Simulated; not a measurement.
## Electronic structure of CH6N2Si in real space

Input

```
crystal:
  periodic: [false, false, false]
  atoms:
    - {symbol: H, position_ang: [-0.802584, -2.120702, 0.935603]}
    - {symbol: N, position_ang: [-0.082176, -1.480447, 0.635152]}
    - {symbol: C, position_ang: [-0.506389, -0.246529, 0.226149]}
    - {symbol: Si, position_ang: [0.813428, 0.913967, -0.496761]}
    - {symbol: N, position_ang: [-1.719135, 0.101743, 0.425359]}
    - {symbol: H, position_ang: [0.728465, -1.889422, 0.206737]}
    - {symbol: H, position_ang: [0.110643, 1.952905, -1.288806]}
    - {symbol: H, position_ang: [1.581943, 1.551182, 0.602890]}
    - {symbol: H, position_ang: [1.764147, 0.163513, -1.363093]}
    - {symbol: H, position_ang: [-1.888442, 1.053892, 0.116872]}
basis:
  gaussian: {orbitals: def2-TZVPP}
hamiltonian: {xc: pbe0, dispersion: d4}
output: {orbitals: {seedname: orbitals}}
```

Run with:

```sh
dft run in.yaml --threads 4 --pin off --events-out ev --progress --plain --max-ram 9574MiB
```

The reactant side of a reaction path; geometry: PBE0-D4/def2-TZVP.

The calculation used RKS PBE0-D4/def2-TZVPP.

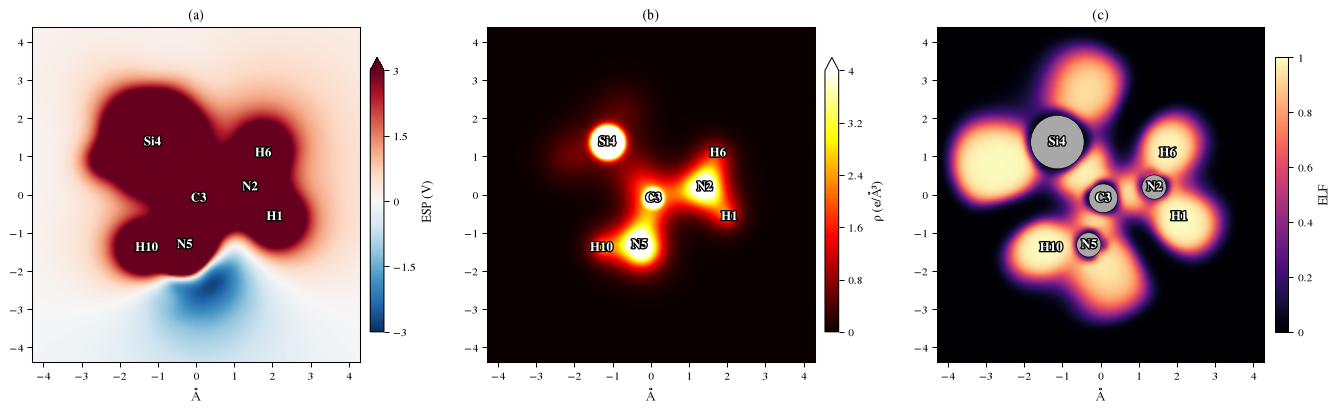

Figure 1. (a) molecular electrostatic potential; (b) electron density; (c) electron localisation function on the plane of atoms Si4, C3 and N5. Grey discs cover the atomic cores in the ELF map.

**Interpret the plot.**

The plane passes through H, N, C and Si nuclei. C–N (1.28 Å): ρ is about 2.8 e/Å³ halfway; the ELF peaks at about 0.90 between the atoms (a covalent bond). C–Si (1.90 Å): ρ is about 0.95 e/Å³ halfway; the ELF peaks at about 1 between the atoms; a covalent bond. N–H (1.00 Å): ρ is about 3 e/Å³ halfway; the ELF climbs to about 1 towards the hydrogen, as it does in any bond to H: an ordinary covalent bond to hydrogen. C–N (1.37 Å): the density is about 2.3 e/Å³ at the midpoint; the ELF peaks at about 0.90 between the atoms (localised, covalent bonding). The ELF also peaks beside N5, away from the bonds: lone-pair regions. In this plane, outside the dense part of the molecule, the potential is most negative (−2.8 V) near N5.

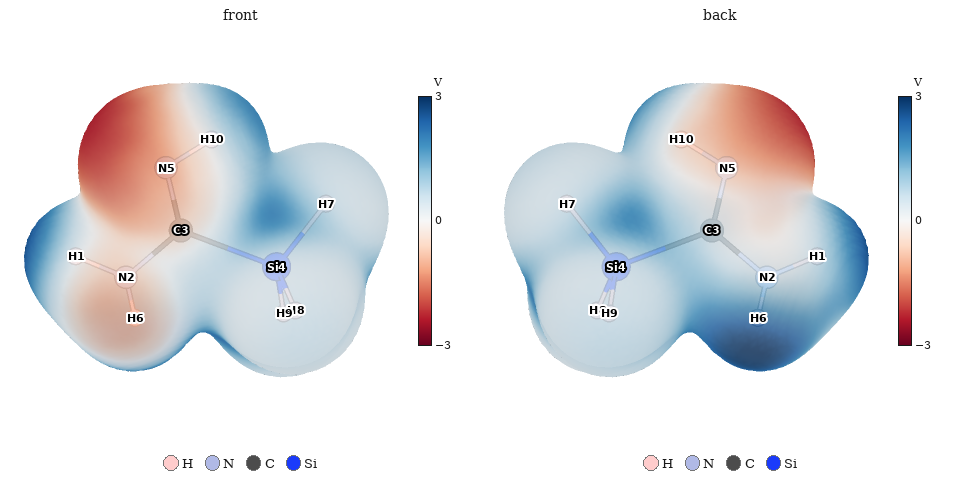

Figure 2. The electrostatic potential painted on the density surface at 0.004 e/bohr³, seen from the front and from behind; the colour scale runs from red (negative) to blue (positive).

**Which sites attract a positive test charge, and which a negative one?**

A positive charge is drawn to the negative regions and a negative charge to the positive ones. The most negative region (about −2.3 V) lies over N5, the most positive (about +2.9 V) over H6. N5 is a likely acceptor of a hydrogen bond.

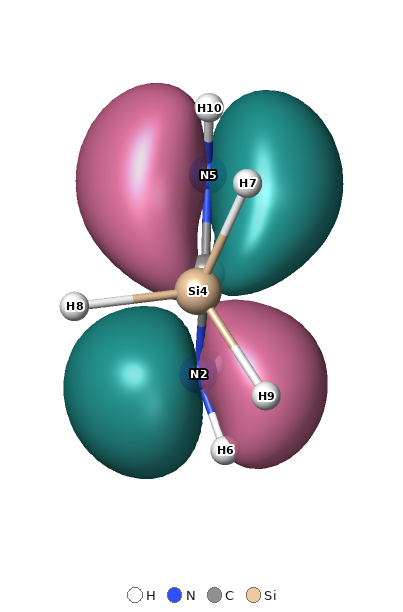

Figure 3. The HOMO at ±0.1 Å⁻³ᐟ² (teal and pink are the two phases), seen at an oblique angle.

**Describe this orbital and give its energy.**

It lies mainly on N2 (about 40 %), N5 (about 40 %) and C3 (about 10 %); largely a combination of lone pairs on N2 and N5. Its energy is −7.11 eV.

Time and hardware: a run of the PBE0-D4/def2-TZVPP calculation behind this (10 atoms in its input) needed 2 s (wall time) on 4 threads of Arm Neoverse V1. The host was shared, and the program was a development build.
